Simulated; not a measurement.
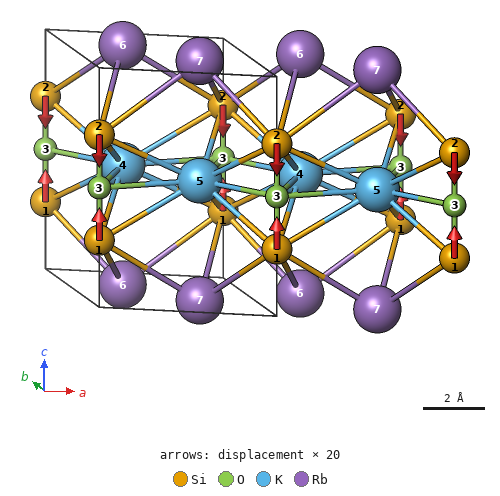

This is a relaxation of a crystal of K₂Rb₂Si₂O (a generated structure, set up in P6/mmm). The starting structure is drawn; red arrows show the displacements, magnified 20 times.

A ball-and-stick model of the cell of the calculation, reduced to other axes, repeated 2 × 1 × 1 with one cell outlined, seen from a free direction. Lengths and directions refer to the drawn axes.

The start is a swapped structure.

Computed with DFT, PAW plane waves, PBEsol. Set-up: plane-wave cutoff 420 eV; k-point mesh 7 × 7 × 4; occupations fermi dirac; smearing width 0.1 eV; no spin polarisation; atoms relaxed in a fixed cell; at most 80 steps.

Which element moves most?

Answer. Silicon: up to 0.056 Å, against 0.000 Å for rubidium.

What did the optimiser do to the structure, and how much energy did it gain?

Answer. The energy falls by 55.3 meV per cell of the calculation in 3 accepted moves (4 points after the start). The largest force component goes from 0.94 to 0.0004 eV/Å. 1 step only repeated the SCF at the same geometry. The largest moves, 0.056 Å, are those of Si1 and Si2. Si2 goes along −c. Rb and O and K stay in place. The cell stays as it was. Among the contacts that change: Si1–O3 1.772 → 1.717 Å, Si1–Rb6 4.122 → 4.153 Å, Si1–K4 3.879 → 3.854 Å. The space group stays P6/mmm (No. 191). Cost: 57 s on 2 threads of Arm Neoverse V1, with other jobs on the host, peak memory 0.56 GiB.
